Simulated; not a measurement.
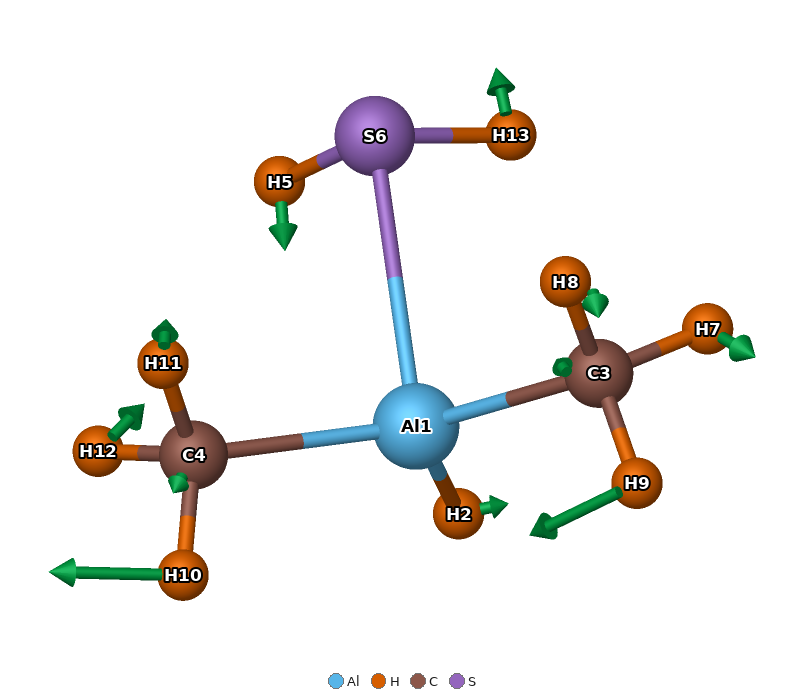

The arrows show one normal mode. Harmonic vibrations computed with RKS PBE0-D4/def2-TZVP at a stationary point of the same level.

**Describe the motion.**

Mostly Al–C–H bending.

**Estimate its harmonic wavenumber.**

600 cm⁻¹; it is mode 13 of 33 counted from the lowest.

Run time: the PBE0-D4/def2-TZVP vibrational analysis behind this (13 atoms in its input) needed 2.6 min on 4 threads of Arm Neoverse V1. The host was shared, and the program was a development build.
